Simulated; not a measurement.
## Electronic structure of C₄H₆O₃ (SMILES COC(O)=CC=O) in real space

Input

```
crystal:
  periodic: [false, false, false]
  atoms:
    - {symbol: C, position_ang: [-1.712623, 0.142038, -1.086027]}
    - {symbol: O, position_ang: [-1.184663, -0.819427, -0.186714]}
    - {symbol: C, position_ang: [0.006314, -0.582443, 0.360816]}
    - {symbol: O, position_ang: [0.357552, -1.576736, 1.174138]}
    - {symbol: C, position_ang: [0.786164, 0.500043, 0.151623]}
    - {symbol: C, position_ang: [2.068335, 0.665550, 0.794372]}
    - {symbol: O, position_ang: [2.789642, 1.625558, 0.626225]}
    - {symbol: H, position_ang: [-2.674571, -0.249223, -1.408406]}
    - {symbol: H, position_ang: [-1.052996, 0.265419, -1.947801]}
    - {symbol: H, position_ang: [-1.850442, 1.102579, -0.584664]}
    - {symbol: H, position_ang: [-0.346237, -2.236053, 1.164676]}
    - {symbol: H, position_ang: [0.459256, 1.283013, -0.516586]}
    - {symbol: H, position_ang: [2.374570, -0.154916, 1.473050]}
basis:
  gaussian: {orbitals: def2-TZVPP}
hamiltonian: {xc: pbe0, dispersion: d4}
output: {orbitals: {seedname: orbitals}}
```

Command:

```sh
dft run in.yaml --threads 4 --pin off --events-out ev --progress --plain --max-ram 11315MiB
```

Geometry: PBE0-D4/def2-TZVP.

Computed with RKS PBE0-D4/def2-TZVPP.

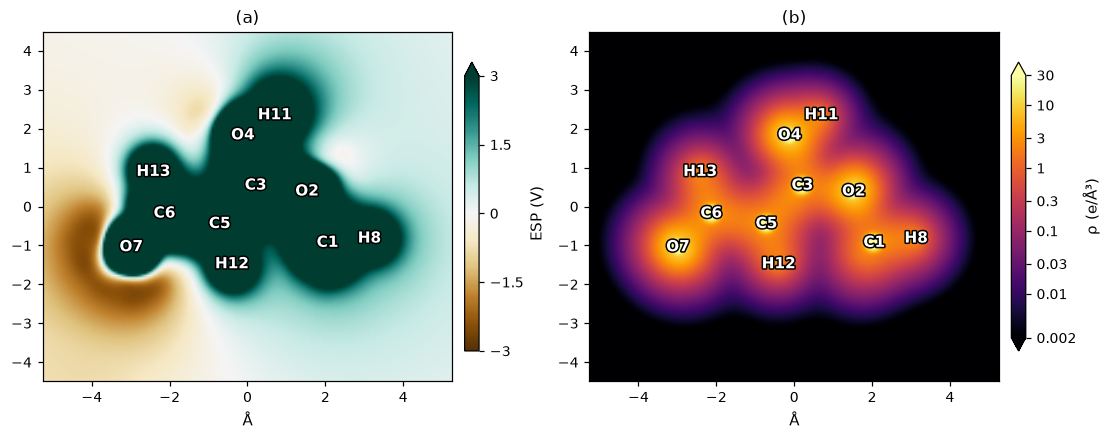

Figure 1. (a) molecular electrostatic potential; (b) electron density on the plane of atoms O4, C3 and C5.

Read the bonding off the picture.

- The section cuts through C, O and H sites.
- C–O (1.21 Å): ρ is about 3.3 e/Å³ halfway.
- C–C (1.35 Å): the density is about 2.3 e/Å³ at the midpoint.
- O–H (0.96 Å): ρ is about 3.8 e/Å³ halfway.
- C–O (1.33 Å): the density is about 2.5 e/Å³ at the midpoint.
- C–C (1.44 Å): ρ is about 2 e/Å³ halfway.
- In this plane, outside the dense part of the molecule, the potential is most negative (−2.6 V) near O7.

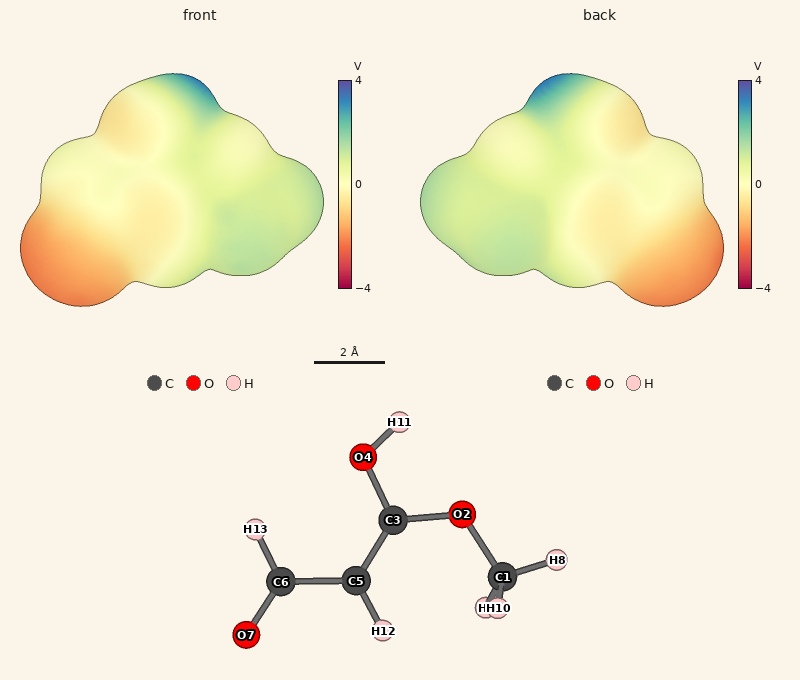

Figure 2. The electrostatic potential painted on the density surface at 0.002 e/bohr³, seen from the front and from behind; the colour scale runs from red (negative) to blue (positive). The bare structure is drawn below in the same view.

Which sites attract a positive test charge, and which a negative one?

A positive charge is drawn to the negative regions and a negative charge to the positive ones. The most negative region (about −2.2 V) lies over O7, the most positive (about +3.2 V) over H11. O7 is a likely acceptor of a hydrogen bond.

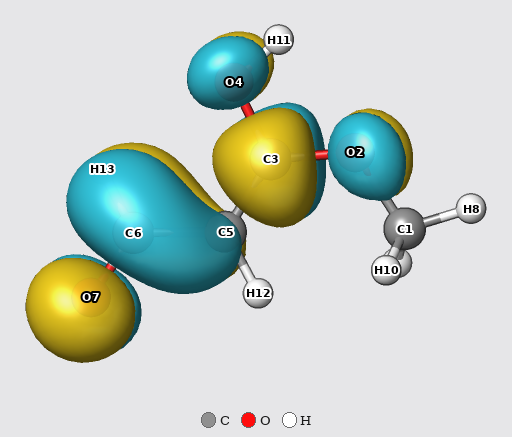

Figure 3. The LUMO at ±0.08 Å⁻³ᐟ² (yellow and cyan are the two phases), seen across its widest extent.

Describe this orbital and give its energy.

By Hirshfeld shares it lies mainly on C6 (about 25 %), C3 (about 25 %), O7 (about 20 %), C5 (about 10 %) and O2 (about 5 %). Its energy is −0.73 eV.

The PBE0-D4/def2-TZVPP single point behind this (13 atoms in its input) took 4.8 s on 4 threads of Arm Neoverse V2. The host was shared, so the time is rough. The program was a development build.
